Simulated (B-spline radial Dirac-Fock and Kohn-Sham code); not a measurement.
The nobelium atom. The calculation used Dirac partial waves in the static Dirac–Fock field with Furness–McCarthy exchange, no polarisation or absorption (a radial B-spline solver).

Predict the main features of the following plot. Differential cross section for elastic electron scattering and the Sherman function against angle at 24.2 keV, computed at the marked angles.

At 24.2 keV the cross section is 14.1 bohr²/sr at 5°, 0.0024 at 90° and 0.0042 at 175°, with a minimum near 105°; among the marked angles the Sherman function is largest in size at 120° (−0.51), though it can peak far more sharply between them at a deep minimum; the integral is 2.35 bohr².

Here it is:

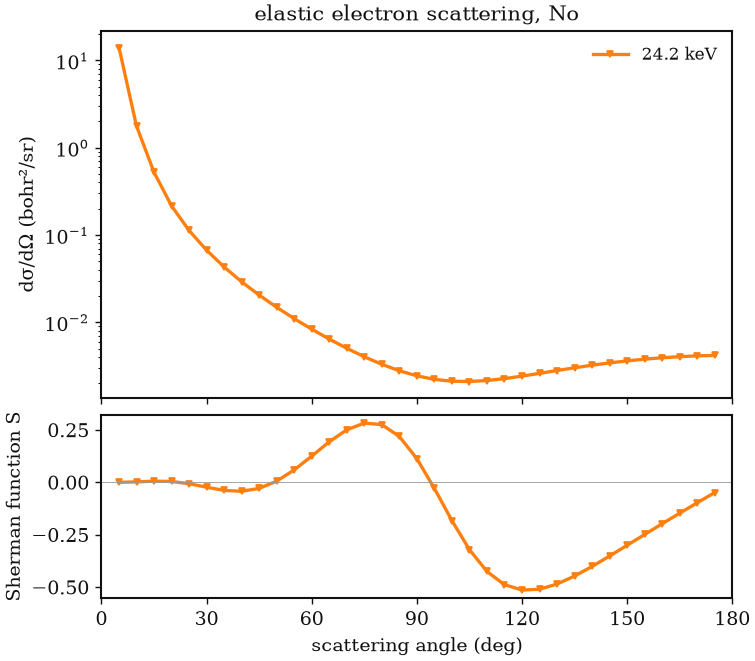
